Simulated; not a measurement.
**Au(100) / 1 layer LiH / Pt(100): current against voltage**

How much leaks through the barrier in Au(100) / 1 layer LiH / Pt(100)?

Main program and level: unnamed code; plane-wave DFT, PBE+D3(BJ), PAW files; relaxation of a short slab with its lowest layers held; PAW set soft_1, in the first sound run; inputs show where later runs differ.

**1. The starting structure**

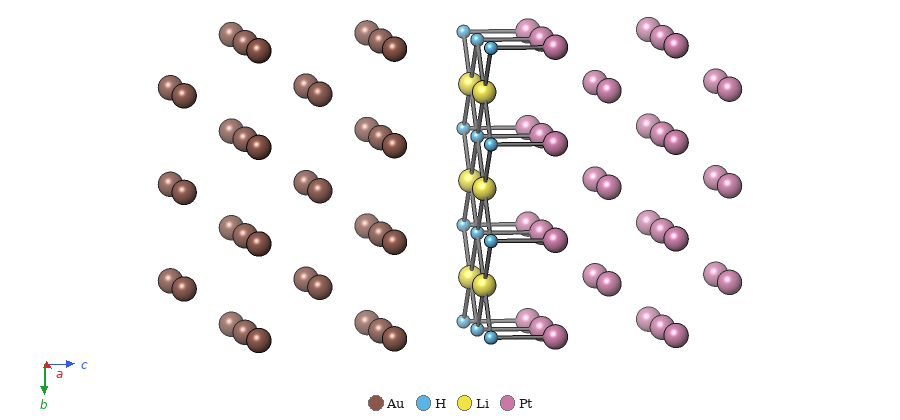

The starting structure, seen from the side, with the c axis across the page (gold brown, hydrogen blue, lithium yellow, platinum pink). 2×3×1 cells are drawn. Some periodic images of atoms are drawn too.

The cell holds 10 atoms: 4 Au, 1 H, 1 Li and 4 Pt. Its edges and angles: a = 2.884 Å, b = 2.884 Å, c = 31.394 Å, α = 90.0°, β = 90.0°, γ = 90.0°. It derives from LiH and Au and Pt. Vacuum lies along c.

**2. Relaxing the junction's middle**

The distances at the junction aren't known in advance. A short slab of four layers a side finds them cheaply; its lowest layers are held. D3(BJ) dispersion is added in case the barrier binds weakly; it also acts between the metal's atoms, where it tends to overbind.

Input file input.yaml:

```yaml
crystal:
  lattice:
    - [2.8837582304, 0.0, 0.0]
    - [0.0, 2.8837582304, 0.0]
    - [0.0, 0.0, 31.3939531656]
  atoms:
    - { symbol: Au, position: [0.5, 0.5, 0.1911196073] }
    - { symbol: Au, position: [0.0, 0.0, 0.2560724021] }
    - { symbol: Au, position: [0.5, 0.5, 0.321025197] }
    - { symbol: Au, position: [0.0, 0.0, 0.3859779919] }
    - { symbol: H, position: [0.0, 0.0, 0.4783524687] }
    - { symbol: Li, position: [0.5, 0.5, 0.4783524687] }
    - { symbol: Pt, position: [0.0, 0.0, 0.5400384143] }
    - { symbol: Pt, position: [0.5, 0.5, 0.5977991392] }
    - { symbol: Pt, position: [0.0, 0.0, 0.6555598642] }
    - { symbol: Pt, position: [0.5, 0.5, 0.7133205891] }
kpoints:
  mp_grid: { grid: [9, 9, 1] }
hamiltonian:
  xc: pbe
  dispersion: d3bj
  pseudopotentials: { kind: paw, paw: { folder: soft_1 } }
scf:
  occupations: { method: fermi_dirac, width: 0.1 }
relax:
  f_tol: 0.03
  max_steps: 80
  constraints: [{ sites: [0, 1] }]
output:
  write_potential: true
  write_density: true
  volumetric_format: npy
```

Command:

```console
> dft run input.yaml --threads 4 --pin off --max-ram 15360MiB --backend cpu --events-out ev --progress --plain --runs-dir out
```

Numbers of over 12 decimals in the logs are rounded to 6 here.

The program printed:

```text
Engine: dft, aarch64-unknown-linux-gnu
Pseudopotentials: kind: paw
Pseudopotential: Au, paw, valence charge 19, recommended cutoff 420 eV (normal), soft_1/Au.paw
Pseudopotential: H, paw, valence charge 1, recommended cutoff 420 eV (normal), soft_1/H.paw
Pseudopotential: Li, paw, valence charge 3, recommended cutoff 420 eV (normal), soft_1/Li.paw
Pseudopotential: Pt, paw, valence charge 18, recommended cutoff 420 eV (normal), soft_1/Pt.paw
Functional definition: PBE
  parameter kappa = 0.804
  parameter beta = 0.066725
  exchange = pbe_x(kappa = kappa, mu = beta*pi^2/3)
  correlation = pbe_c(beta = beta)
Crystal: 10 atoms, lattice volume = 261.074 Å³
Basis set: ecut = 420 eV, 5085 PW (Γ), exchange–correlation on 40×40×432 points (8 copies of the dense FFT grid, shifted against one another)
Bands: 92, of which v1, the nominal top of the filled ones, is band 76 counted from 1 (75 counted from 0)
Symmetry: 8 space group operations
Space group: P4mm (ITA 99), of the structure as read, at distance tolerance 6.4e-5 Å
k-points: 15 of 81
Non-local potential: Au, projectors of the file, l = 0: 3, l = 1: 2, l = 2: 2, l = 3: 1
Non-local potential: H, projectors of the file, l = 0: 2, l = 1: 1
Non-local potential: Li, projectors of the file, l = 0: 3, l = 1: 2, l = 2: 1
Non-local potential: Pt, projectors of the file, l = 0: 3, l = 1: 2, l = 2: 2, l = 3: 1
PAW form: soft (Blöchl's): semilocal exchange-correlation on the pseudo side does not see the compensation charge
PAW one-centre angular grid: Au, 590 points (default); XC on 64 Gauss nodes
PAW one-centre angular grid: H, 110 points (default); XC on 64 Gauss nodes
PAW one-centre angular grid: Li, 110 points (default); XC on 96 Gauss nodes
PAW one-centre angular grid: Pt, 590 points (default); XC on 64 Gauss nodes
Initial density: superposition of atomic densities (neutral atoms: chi_scale 0, normalization atom)
Initial wavefunctions: pseudopotential atomic-orbital guess
Functional: x = pbe(κ = 0.804, μ = 0.219515), c = pbe(β = 0.066725)
SCF iter   1: F=—  HF=-102932.401506 eV  |F-HF|=—  |Δ(HF+E_count)|=         —  Δρ=6.28e-2  dr2=4.09e1  ethr=3.10e-3  ⟨swp⟩=7.1  Hψ=5614  notcnv=0  defer=34
preconditioner: auto → LDOS  [metal: Δε(μ)=0.008 eV  Ē_g=7.758 eV  σ=0.100 eV  W_gap=0.02  n_scr=76 (ndim 8)  ℏωp=21.3 eV  f_vac=0.382  D(μ)=7.54/eV (n_scr^D=50)  β→1.0]
SCF iter   2: F=—  HF=-102930.472225 eV  |F-HF|=—  |Δ(HF+E_count)|=    1.93e0  Δρ=5.20e-2  dr2=1.26e1  ethr=3.10e-3  ⟨swp⟩=3.3  Hψ=3189  notcnv=0  defer=79
SCF iter   3: F=—  HF=-102928.447329 eV  |F-HF|=—  |Δ(HF+E_count)|=    2.02e0  Δρ=1.36e-2  dr2=1.13e0  ethr=3.10e-3  ⟨swp⟩=2.3  Hψ=2679  notcnv=0  defer=90
SCF iter   4: F=—  HF=-102928.298019 eV  |F-HF|=—  |Δ(HF+E_count)|=   1.49e-1  Δρ=3.73e-3  dr2=1.93e-1  ethr=7.47e-4  ⟨swp⟩=2.2  Hψ=2267  notcnv=0  defer=83
SCF iter   5: F=—  HF=-102928.285732 eV  |F-HF|=—  |Δ(HF+E_count)|=   1.23e-2  Δρ=2.20e-3  dr2=3.79e-2  ethr=1.27e-4  ⟨swp⟩=2.0  Hψ=1867  notcnv=0  defer=83
SCF iter   6: F=—  HF=-102928.283476 eV  |F-HF|=—  |Δ(HF+E_count)|=   2.26e-3  Δρ=6.69e-4  dr2=4.80e-3  ethr=2.50e-5  ⟨swp⟩=1.9  Hψ=1931  notcnv=0  defer=83
SCF iter   7: F=—  HF=-102928.283276 eV  |F-HF|=—  |Δ(HF+E_count)|=   2.01e-4  Δρ=2.67e-4  dr2=5.09e-4  ethr=3.16e-6  ⟨swp⟩=1.9  Hψ=1595  notcnv=0  defer=83
SCF iter   8: F=—  HF=-102928.283244 eV  |F-HF|=—  |Δ(HF+E_count)|=   3.16e-5  Δρ=1.13e-4  dr2=4.17e-5  ethr=3.35e-7  ⟨swp⟩=2.0  Hψ=1751  notcnv=0  defer=83
SCF iter   9: F=-102928.283245 eV  HF=-102928.283252 eV  |F-HF|=7.06e-6  |Δ(HF+E_count)|=   7.74e-6  Δρ=4.07e-5  dr2=9.69e-6  ethr=1.48e-8  ⟨swp⟩=12.5  Hψ=12892  notcnv=0
SCF 1 converged in 9 iterations: F = -102928.283245 eV  dr2 = 9.69e-6
  Residual-converged pass: ⟨swp⟩=1.0  Hψ=1440  notcnv=0  max |occ|·‖R‖ = 7.0e-9 eV (tolerance 1.0e-8 eV)  dr2=9.69e-6  dr2_onsite=1.78e-7  max |Δocc| = 5.4e-11
  greatest PAW one-centre occupation: 1.000 electrons in one spin orbital (limit 2), on the Au atom at site 3 (counted from 0), in its partial waves of l = 0
relax step   1: F+E_penalty+E_count = -102928.28324456 eV  Δ(F+E_penalty+E_count) = +0.000e0 eV  max|allowed force component| = 2.469e0 eV/Å  Δτ_max = 0.0000 Å  (9 SCF iters, dr2 threshold 2.25e-5 eV, accepted)
Initial density: handed on by an earlier stage of this run
Initial wavefunctions: those handed on with the density
iter 1 solved again at ethr=1.15e-4 eV; its pass at ethr=3.10e-3 eV (dr2=1.75e-1 eV) is discarded
SCF iter   1: F=—  HF=-102928.780385 eV  |F-HF|=—  |Δ(HF+E_count)|=         —  Δρ=1.01e-2  dr2=1.32e-1  ethr=1.15e-4  ⟨swp⟩=1.9  Hψ=5093  notcnv=0  defer=83
preconditioner: auto → LDOS  [metal: Δε(μ)=0.062 eV  Ē_g=8.302 eV  σ=0.100 eV  W_gap=0.15  n_scr=76 (ndim 8)  ℏωp=21.3 eV  f_vac=0.379  D(μ)=7.29/eV (n_scr^D=42)  β→1.0]
SCF iter   2: F=—  HF=-102928.777393 eV  |F-HF|=—  |Δ(HF+E_count)|=   2.99e-3  Δρ=3.20e-3  dr2=5.60e-2  ethr=8.72e-5  ⟨swp⟩=2.3  Hψ=2549  notcnv=0  defer=83
SCF iter   3: F=—  HF=-102928.766459 eV  |F-HF|=—  |Δ(HF+E_count)|=   1.09e-2  Δρ=1.47e-3  dr2=1.47e-2  ethr=3.68e-5  ⟨swp⟩=2.6  Hψ=2437  notcnv=0  defer=83
SCF iter   4: F=—  HF=-102928.763835 eV  |F-HF|=—  |Δ(HF+E_count)|=   2.62e-3  Δρ=5.24e-4  dr2=1.21e-3  ethr=9.70e-6  ⟨swp⟩=2.1  Hψ=1992  notcnv=0  defer=83
SCF iter   5: F=—  HF=-102928.763656 eV  |F-HF|=—  |Δ(HF+E_count)|=   1.80e-4  Δρ=1.43e-4  dr2=1.87e-4  ethr=7.96e-7  ⟨swp⟩=2.1  Hψ=2020  notcnv=0  defer=83
SCF iter   6: F=-102928.763611 eV  HF=-102928.763646 eV  |F-HF|=3.44e-5  |Δ(HF+E_count)|=   1.00e-5  Δρ=6.03e-5  dr2=3.85e-5  ethr=6.58e-8  ⟨swp⟩=11.1  Hψ=12497  notcnv=0
SCF 2 converged in 6 iterations: F = -102928.763611 eV  dr2 = 3.85e-5
relax step   2: F+E_penalty+E_count = -102928.76361114 eV  Δ(F+E_penalty+E_count) = -4.804e-1 eV  max|allowed force component| = 4.482e-1 eV/Å  Δτ_max = 0.1958 Å  (6 SCF iters, dr2 threshold 1.00e-4 eV, accepted)
SCF iter   1: F=—  HF=-102928.976173 eV  |F-HF|=—  |Δ(HF+E_count)|=         —  Δρ=1.07e-2  dr2=4.85e-1  ethr=1.49e-3  ⟨swp⟩=5.3  Hψ=3668  notcnv=0  defer=69
preconditioner: auto → LDOS  [metal: Δε(μ)=0.051 eV  Ē_g=8.275 eV  σ=0.100 eV  W_gap=0.13  n_scr=76 (ndim 8)  ℏωp=21.3 eV  f_vac=0.381  D(μ)=7.47/eV (n_scr^D=50)  β→1.0]
SCF iter   2: F=—  HF=-102928.938966 eV  |F-HF|=—  |Δ(HF+E_count)|=   3.72e-2  Δρ=4.50e-3  dr2=1.43e-1  ethr=3.19e-4  ⟨swp⟩=2.0  Hψ=2394  notcnv=0  defer=81
SCF iter   3: F=—  HF=-102928.918254 eV  |F-HF|=—  |Δ(HF+E_count)|=   2.07e-2  Δρ=1.64e-3  dr2=2.47e-2  ethr=9.43e-5  ⟨swp⟩=2.0  Hψ=2142  notcnv=0  defer=81
SCF iter   4: F=—  HF=-102928.914844 eV  |F-HF|=—  |Δ(HF+E_count)|=   3.41e-3  Δρ=5.51e-4  dr2=2.29e-3  ethr=1.63e-5  ⟨swp⟩=2.1  Hψ=1977  notcnv=0  defer=81
SCF iter   5: F=—  HF=-102928.914580 eV  |F-HF|=—  |Δ(HF+E_count)|=   2.64e-4  Δρ=2.06e-4  dr2=3.80e-4  ethr=1.51e-6  ⟨swp⟩=2.0  Hψ=1973  notcnv=0  defer=81
SCF iter   6: F=—  HF=-102928.914566 eV  |F-HF|=—  |Δ(HF+E_count)|=   1.39e-5  Δρ=1.09e-4  dr2=1.04e-4  ethr=2.50e-7  ⟨swp⟩=2.1  Hψ=1930  notcnv=0  defer=81
SCF iter   7: F=—  HF=-102928.914565 eV  |F-HF|=—  |Δ(HF+E_count)|=   1.50e-6  Δρ=5.55e-5  dr2=3.20e-5  ethr=6.81e-8  ⟨swp⟩=1.5  Hψ=1354  notcnv=0  defer=81
SCF iter   8: F=-102928.914561 eV  HF=-102928.914565 eV  |F-HF|=4.55e-6  |Δ(HF+E_count)|=   3.80e-7  Δρ=2.06e-5  dr2=5.33e-6  ethr=8.26e-9  ⟨swp⟩=11.2  Hψ=10857  notcnv=0
SCF 3 converged in 8 iterations: F = -102928.914561 eV  dr2 = 5.33e-6
relax step   3: F+E_penalty+E_count = -102928.91456082 eV  Δ(F+E_penalty+E_count) = -1.509e-1 eV  max|allowed force component| = 4.581e-1 eV/Å  Δτ_max = 0.1950 Å  (8 SCF iters, dr2 threshold 1.26e-5 eV, accepted)
[... from here on, the SCF cycles and remarks between the steps are left out ...]
relax step   4: F+E_penalty+E_count = -102929.00803905 eV  Δ(F+E_penalty+E_count) = -9.348e-2 eV  max|allowed force component| = 1.284e-1 eV/Å  Δτ_max = 0.1947 Å  (8 SCF iters, dr2 threshold 1.31e-5 eV, accepted)
relax step   5: F+E_penalty+E_count = -102929.09073917 eV  Δ(F+E_penalty+E_count) = -8.270e-2 eV  max|allowed force component| = 1.605e-1 eV/Å  Δτ_max = 0.1953 Å  (9 SCF iters, dr2 threshold 1.29e-6 eV, accepted)
relax step   6: F+E_penalty+E_count = -102929.15948694 eV  Δ(F+E_penalty+E_count) = -6.875e-2 eV  max|allowed force component| = 7.004e-2 eV/Å  Δτ_max = 0.1922 Å  (9 SCF iters, dr2 threshold 2.02e-6 eV, accepted)
relax step   7: F+E_penalty+E_count = -102929.20719264 eV  Δ(F+E_penalty+E_count) = -4.771e-2 eV  max|allowed force component| = 7.210e-2 eV/Å  Δτ_max = 0.1939 Å  (10 SCF iters, dr2 threshold 9.34e-7 eV, accepted)
relax step   8: F+E_penalty+E_count = -102929.22501919 eV  Δ(F+E_penalty+E_count) = -1.783e-2 eV  max|allowed force component| = 6.796e-2 eV/Å  Δτ_max = 0.1941 Å  (9 SCF iters, dr2 threshold 9.90e-7 eV, accepted)
relax step   9: F+E_penalty+E_count = -102929.22525273 eV  Δ(F+E_penalty+E_count) = -2.335e-4 eV  max|allowed force component| = 5.312e-2 eV/Å  Δτ_max = 0.0115 Å  (5 SCF iters, dr2 threshold 4.10e-6 eV, accepted)
relax step  10: F+E_penalty+E_count = -102929.22549322 eV  Δ(F+E_penalty+E_count) = -2.405e-4 eV  max|allowed force component| = 1.456e-3 eV/Å  Δτ_max = 0.0055 Å  (4 SCF iters, dr2 threshold 1.72e-6 eV, accepted)
iter 1 solved again at ethr=4.68e-10 eV; its pass at ethr=3.10e-3 eV (dr2=7.12e-7 eV) is discarded
SCF iter   1: F=—  HF=-102929.225511 eV  |F-HF|=—  |Δ(HF+E_count)|=         —  Δρ=1.15e-5  dr2=7.13e-7  ethr=4.68e-10  ⟨swp⟩=1.1  Hψ=3301  notcnv=0  defer=90
preconditioner: auto → LDOS  [metal: Δε(μ)=0.057 eV  Ē_g=8.585 eV  σ=0.100 eV  W_gap=0.14  n_scr=76 (ndim 8)  ℏωp=21.3 eV  f_vac=0.409  D(μ)=7.88/eV (n_scr^D=58)  β→1.0]
SCF iter   2: F=—  HF=-102929.225494 eV  |F-HF|=—  |Δ(HF+E_count)|=   1.76e-5  Δρ=1.10e-5  dr2=7.24e-7  ethr=4.68e-10  ⟨swp⟩=2.0  Hψ=2335  notcnv=0  defer=90
SCF iter   3: F=-102929.225494 eV  HF=-102929.225494 eV  |F-HF|=4.21e-8  |Δ(HF+E_count)|=   1.35e-7  Δρ=2.61e-6  dr2=5.97e-8  ethr=6.58e-11  ⟨swp⟩=9.0  Hψ=10579  notcnv=0
SCF 11 converged in 3 iterations: F = -102929.225494 eV  dr2 = 5.97e-8
relax step  11: F+E_penalty+E_count = -102929.22549370 eV  Δ(F+E_penalty+E_count) = -4.782e-7 eV  max|allowed force component| = 1.415e-3 eV/Å  Δτ_max = 0.0000 Å  (3 SCF iters, accepted)
NSCF: frozen V_eff on 15 k-points
the band table was solved once a step of the walk had ended and its energy, with any forces and stress, was formed, with the checks that follow a solve (7305 applications of the Hamiltonian). They found nothing against the state; the energy, forces and stress were not computed again (output.eigenvalues in the input reference)
WARN: The output density's exchange-correlation potential varies sharply where the density is thin. Do not read a vacuum level from v_tot or v_xc, or from such a field of the output density. On a cell that repeats whose density bears no net charge and no dipole along the vacuum's axis use v_es (v_loc + v_h of the components); under efield.dipole_correction with no amplitude use v_es + v_field, which holds any externa [...]
SCF converged after 3 iterations
Free energy (F): -102929.225494 eV
Harris-Foulkes:  -102929.225494 eV  (|F-HF|=4.21e-8)
Internal energy: -102928.978820 eV  (E = F + TS)
E sigma→0 (E₀):  -102929.102157 eV
Entropy (-TS):   -0.246674 eV (-24.667 meV/atom)
Fermi energy:    8.449328 eV
--- Per-component energies (eV) ---
  E_band       = -3371.046688
  E_kinetic    = 4727.693730
  E_local      = -252738.594656  (includes V_loc(G=0)·N_el)
  E_nonlocal   = 1188.175127
  E_hartree    = 124238.480154
  E_xc         = -1806.344123
  E_vxc        = -2151.515742  (∫ρ·V_xc dr)
  E_paw        = -76886.750073  (= ΣΔE_a)
  E_vpaw       = -2873.830263  (= ΣTr[D̂ρ^β])
  E_aug_tail   = 0.010524  (compensation charges beyond the density's cutoff)
  E_ewald      = 98353.476429
  E_disp       = -5.125931  (pairwise vdW)
  E_smearing   = -0.246674  (= −TS)
  E_closure    = -0.000000  (closes the sum)
  Σ components = -102929.225494   (vs F -102929.225494, Δ=0.00e0)
--- Forces (eV/Å), atoms counted from 1 ---
  atom   1  Au     0.00000000     0.00000000    -0.13948447
  atom   2  Au    -0.00000000     0.00000000     0.13667397
  atom   3  Au     0.00000000     0.00000000     0.00109819
  atom   4  Au    -0.00000000     0.00000000    -0.00034148
  atom   5  H      0.00000000     0.00000000     0.00141456
  atom   6  Li     0.00000000     0.00000000     0.00024176
  atom   7  Pt    -0.00000000     0.00000000    -0.00069332
  atom   8  Pt     0.00000000     0.00000000     0.00047856
  atom   9  Pt     0.00000000     0.00000000     0.00020957
  atom  10  Pt     0.00000000     0.00000000     0.00039257
  max |Σ_I F_I| component: 1.01e-5 eV/Å
--- Band table (eV; the first three rows and the last of 15) ---
  k-point 0: bands = [... 72 lower, 7.2214, 7.2214, 7.2288, 7.2462, 7.9076, 8.4303, 8.5104, 8.5127, ... 12 higher]
  k-point 1: bands = [... 72 lower, 6.9044, 7.1790, 7.5815, 7.5913, 7.6448, 8.1544, 8.3252, 8.6330, ... 12 higher]
  k-point 2: bands = [... 72 lower, 6.8758, 7.3167, 7.3230, 7.5236, 7.7461, 8.3647, 8.6548, 8.9547, ... 12 higher]
  k-point 14: bands = [... 72 lower, 8.8285, 8.9832, 9.7481, 10.2648, 10.5420, 11.3587, 11.4631, 12.6377, ... 12 higher]
--- Relaxed structure (11 steps of the walk, 11 accepted, 0 SCFs on fresh bases) ---
  F+E_penalty+E_count = -102929.22549370 eV   max|allowed force component| = 1.415e-3 eV/Å
  atoms:
    - { symbol: Au, position: [0.5, 0.5, 0.1911196073] }
    - { symbol: Au, position: [0.0, 0.0, 0.2560724021] }
    - { symbol: Au, position: [0.5, 0.5, 0.322212] }
    - { symbol: Au, position: [0, 0.0, 0.389095] }
    - { symbol: H, position: [0, 0.0, 0.451480] }
    - { symbol: Li, position: [0.5, 0.5, 0.449726] }
    - { symbol: Pt, position: [0, 0.0, 0.504777] }
    - { symbol: Pt, position: [0.5, 0.5, 0.566474] }
    - { symbol: Pt, position: [0, 0.0, 0.625649] }
    - { symbol: Pt, position: [0.5, 0.5, 0.683545] }
```

Elapsed: 1.7 min, on 4 threads of Arm Neoverse V1, shared host; peak memory 0.94 GiB.

Step by step:

| step | energy less that of the first step (eV) | largest force component (eV/Å) |
| --- | --- | --- |
| 1 | 0.0000 | 2.4694 |
| 2 | -0.4804 | 0.4482 |
| 3 | -0.6313 | 0.4581 |
| 4 | -0.7248 | 0.1284 |
| 5 | -0.8075 | 0.1605 |
| 6 | -0.8762 | 0.0700 |
| 7 | -0.9239 | 0.0721 |
| 8 | -0.9418 | 0.0680 |
| 9 | -0.9420 | 0.0531 |
| 10 | -0.9422 | 0.0015 |
| 11 | -0.9422 | 0.0014 |

The run keeps the 8 symmetry operations that it works with, so distortions that break them were not tested.

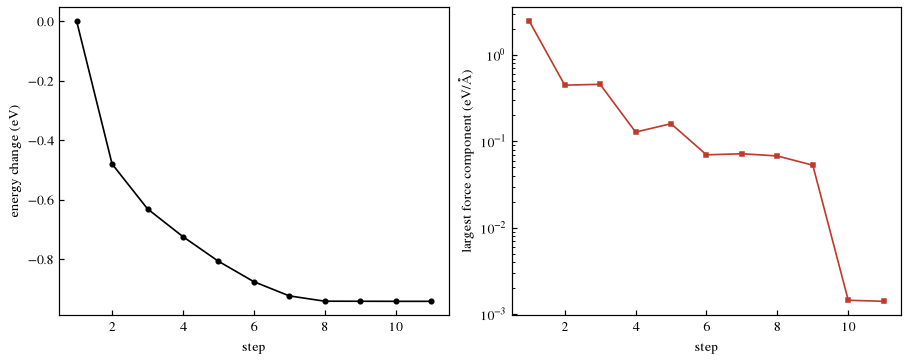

Energy and largest force along the relaxation.

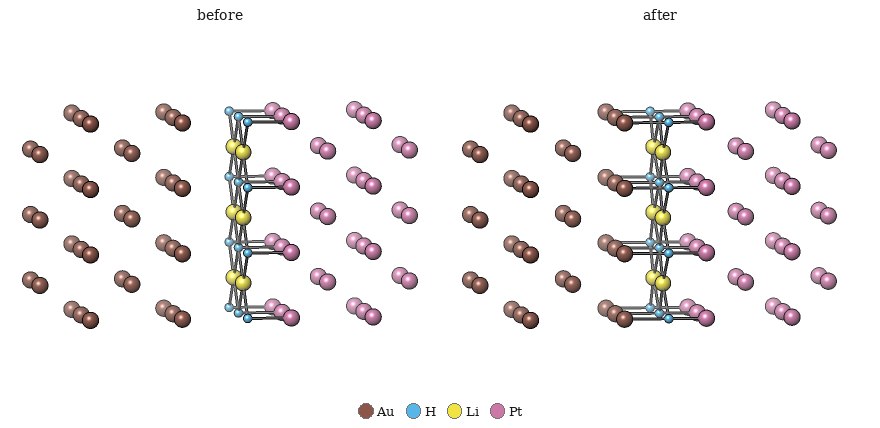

Before and after, at one scale.

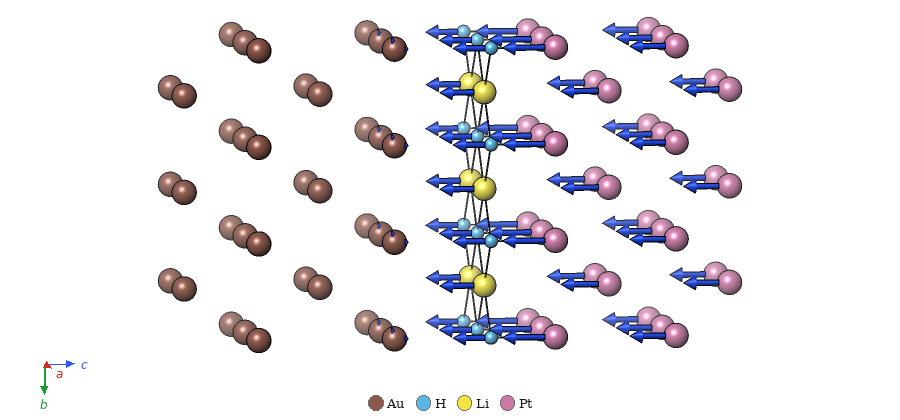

Displacements in the relaxation, exaggerated; the longest in the cell stands for 1.11 Å. 2×3×1 cells are drawn. Some periodic images of atoms are drawn too.

The atoms that moved most (Å):

| atom | dx | dy | dz | length |
| --- | --- | --- | --- | --- |
| Pt7 | 0.000 | 0.000 | -1.107 | 1.107 |
| Pt8 | 0.000 | 0.000 | -0.983 | 0.983 |
| Pt9 | 0.000 | 0.000 | -0.939 | 0.939 |
| Pt10 | 0.000 | 0.000 | -0.935 | 0.935 |
| Li6 | 0.000 | 0.000 | -0.899 | 0.899 |
| H5 | 0.000 | 0.000 | -0.844 | 0.844 |
| Au4 | 0.000 | 0.000 | 0.098 | 0.098 |
| Au3 | 0.000 | 0.000 | 0.037 | 0.037 |

This step gave:

```
free energy             : -102929.2255 eV
energy at zero smearing : -102929.1022 eV
Fermi energy            : 8.449 eV
```

One spacing between layers goes from 2.90 Å at the start to 1.90 Å. The largest force component on a free atom ends at 0.0014 eV/Å, under the tolerance of 0.03, after 11 steps.

(Continued in part 2 of 2.)

[Logs are printed without paths, hosts, clocks, repeated set-up lines and the standing remarks that a program may print on its own settings, such as how far it seeks lower states.]

[Hosts, paths, dates, database ids (printed as entryN), source tags and the programs' standing remarks are cut or masked in the printed files.]
